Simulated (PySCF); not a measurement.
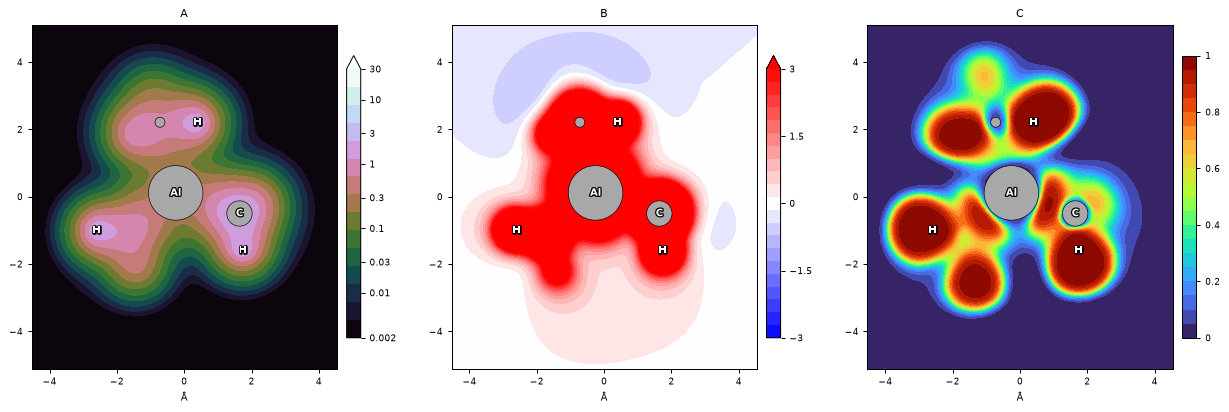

C2H10AlB: 3 fields on the plane of atoms Al1, C6 and H8, with unlabelled colour scales. Grey discs cover the atomic cores.

Geometry: GFN2-xTB.

The calculation used PySCF, PBE0/pcSseg-1, SCF density, gas phase, non-relativistic.

> Which field does each panel show? The fields are: electron density, electron localisation function and electrostatic potential.

Panel A: electron density. Panel B: electrostatic potential (strongly positive close to the atoms, with negative regions outside electron-rich atoms). Panel C: electron localisation function. From the grid: C–Al (1.99 Å): ρ is about 0.68 e/Å³ halfway; the ELF peaks at about 0.95 between the atoms (a polar covalent bond). C–H (1.09 Å): ρ is about 1.9 e/Å³ halfway; the ELF climbs to about 1 towards the hydrogen, as it does in any bond to H (a covalent bond by its length).

The PBE0/pcSseg-1 NMR shielding run behind this (14 atoms in its input) needed 17 s of wall time on one thread of Arm Neoverse V1, with a peak memory of 0.58 GiB. The host was shared with other jobs, which can slow a run.
